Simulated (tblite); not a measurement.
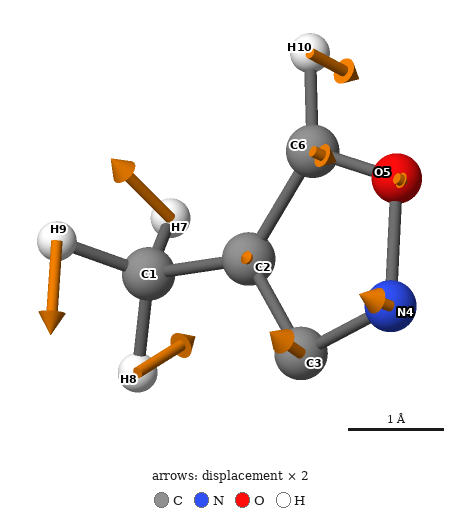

This is a relaxation of C4H4NO (multiplicity 2). The starting structure is drawn; orange arrows show the displacements, magnified 2 times. The two geometries are superimposed by the best rigid fit.

Style: ball-and-stick. Shown from a free direction.

These are results of tblite, GFN2-xTB geometry optimisation, gas phase, not measurements. 

Atoms of which element are displaced furthest, and by how much?

Hydrogen: up to 0.53 Å, against 0.27 Å for carbon.

Describe the change and its energy.

The atom that moves furthest after the best rigid fit is H7 (0.53 Å). Largest moves by element: H 0.53 Å, C 0.27 Å, N 0.22 Å, O 0.08 Å. Some distances before and after: C3–N4 1.329 → 1.278 Å, C1–C2 1.461 → 1.482 Å, C1–H7 1.104 → 1.087 Å, O5–C6 1.359 → 1.345 Å. Bond angles that change, for instance: C2–C6–H10 134.5° → 131.7°, C3–C2–C6 102.9° → 100.5°, C2–C3–N4 111.9° → 114.2°. Among other motions, torsion angles change about C1–C2 by about 40°. Over 54 geometry steps the energy falls by 11.6 kJ/mol. Cost: 0.15 s on 1 thread of Arm Neoverse V2 (shared host).
